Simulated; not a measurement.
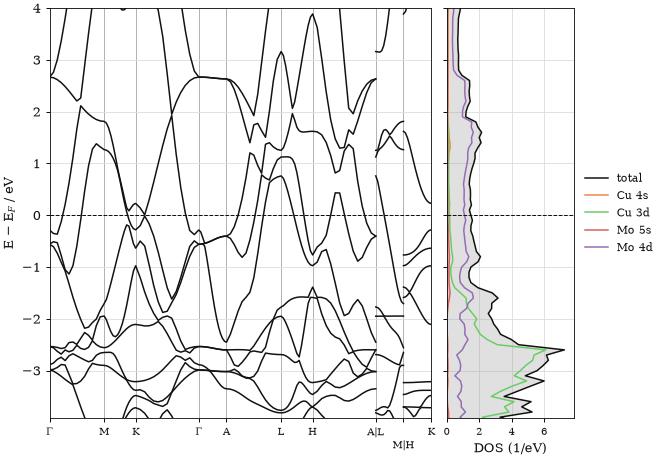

Band structure and density of states of CuMo, space group P-6m2, 2 atoms in the cell. Method: DFT PBE, scalar-relativistic, plane waves, PAW, no spin polarisation, 24×24×12 k mesh, Gaussian smearing of 0.1 eV. Energies are counted from the Fermi level. The partial curves are projected on Löwdin-orthogonalised atomic shells.

A metal: 3 bands cross the Fermi level along this path. Bands cross the Fermi level on Γ–M, M–K, K–Γ, A–L, L–H, H–A and L–M, and not on Γ–A and H–K. At K the nearest levels lie 0.28 eV below and 0.23 eV above the Fermi level. The density of states at the Fermi level is about 1.5 per eV and cell (mean within 0.25 eV), or 0.75 per atom.

The structure is an invented one, so it need not be a known or stable phase.

The PBE single point behind this (2 atoms in its input) needed 59 s of wall time on one thread of Arm Neoverse V2, with a peak memory of 0.55 GiB. The host was shared with other jobs. The program was a development build.
